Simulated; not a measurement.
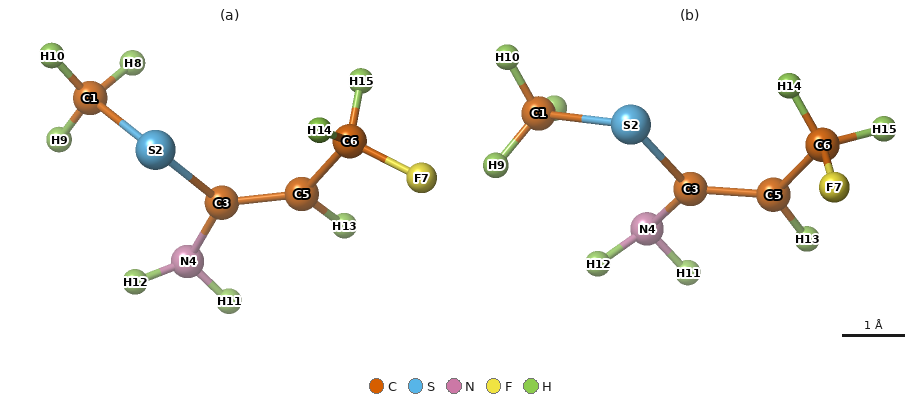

The structure of C₄H₈FNS before (left) and after (right) a relaxation, at one scale.

The picture is a ball-and-stick view, seen at a tilt.

The run prepares the start of a later molecular dynamics calculation, from a guessed geometry.

Computed with RKS PBE-D4/STO-3G. Settings: no spin polarisation; force threshold 0.02 eV/Å; at most 40 steps.

What changed between the two?

The energy falls by 26.9 kcal/mol in 24 accepted moves (27 points after the start). Largest force component: 3.7 eV/Å at the start, 0.012 eV/Å at the end. The line search rejected the trial steps at points 8, 14, 22 of the run, counted from 0. H15 moves most after the best rigid fit: 1.30 Å. By element the largest moves are H 1.30 Å, F 1.27 Å, N 0.60 Å, S 0.49 Å, C 0.34 Å. Among the contacts that change: C1–H9 1.026 → 1.108 Å, N4–H11 0.981 → 1.063 Å, C6–F7 1.352 → 1.426 Å, C3–N4 1.413 → 1.466 Å. Bond angles that change, for instance: H11–N4–H12 118.6° → 105.1°, C6–C5–H13 110.0° → 117.6°, C5–C6–H14 114.8° → 108.6°. Among other motions, groups turn about C5–C6 by about 55°, S2–C3 by about 40°.

Limits of the set-up: STO-3G is a minimal basis, so the numbers are rough.

Run time: the PBE-D4/STO-3G relaxation behind this (15 atoms in its input) took 96 s on one thread of Arm Neoverse V1, with a peak memory of 0.14 GiB. The command was `dft run input.yaml --threads 1 --pin off --max-ram 2048MiB --backend cpu --events-out ev --progress --plain --runs-dir out`. The host was shared, so the time is rough. The program was a development build.
